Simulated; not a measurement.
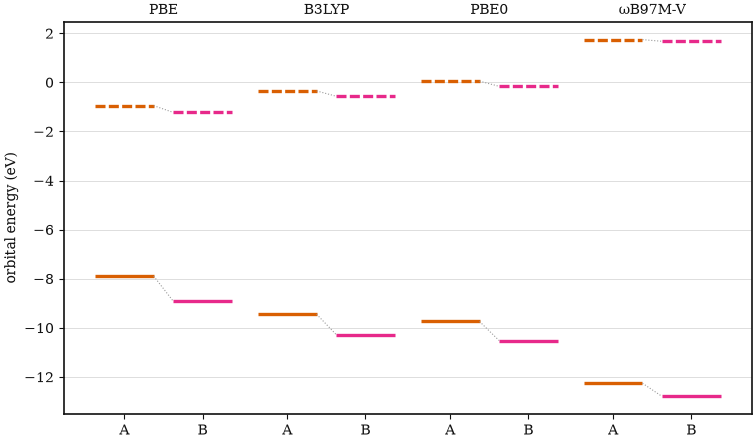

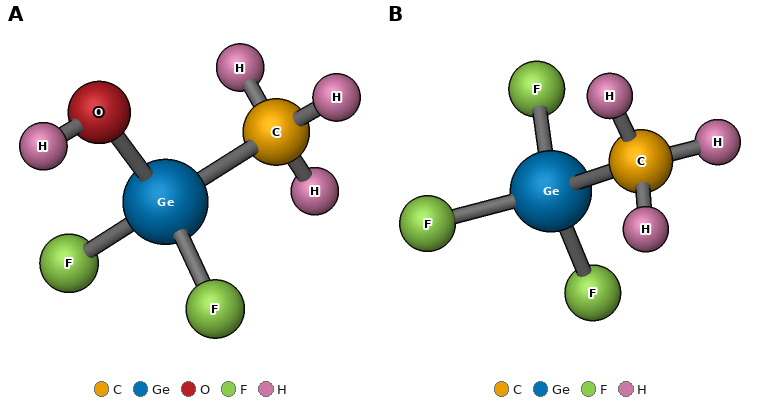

One change: A, CH₄F₂GeO (SMILES [CH3][Ge]([OH])([F])[F]), becomes B, CH₃F₃Ge (SMILES [CH3][Ge]([F])([F])[F]). OH on Ge is replaced by F. HOMO (solid) and LUMO (dashed) computed in def2-TZVPP at PBE0-D4/def2-TZVP geometries, both minima by their frequencies, gas phase. Empty levels above zero depend strongly on the basis.

What does the change do to HOMO and LUMO?

Answer. PBE: the HOMO falls by 1.02 eV, the LUMO falls by 0.28 eV, and the separation goes from 6.95 to 7.69 eV. B3LYP: the HOMO falls by 0.83 eV, the LUMO falls by 0.22 eV, and the separation goes from 9.10 to 9.71 eV. PBE0: the HOMO falls by 0.78 eV, the LUMO falls by 0.21 eV, and the separation goes from 9.79 to 10.36 eV. ωB97M-V: the HOMO falls by 0.54 eV, the LUMO falls by 0.07 eV, and the separation goes from 14.00 to 14.47 eV.

Do the functionals agree on the effect?

Answer. They agree on the direction for both levels; the HOMO shift lies between −1.02 and −0.54 eV and the LUMO shift between −0.28 and −0.07 eV, while the separations themselves differ by up to 7.1 eV between functionals.
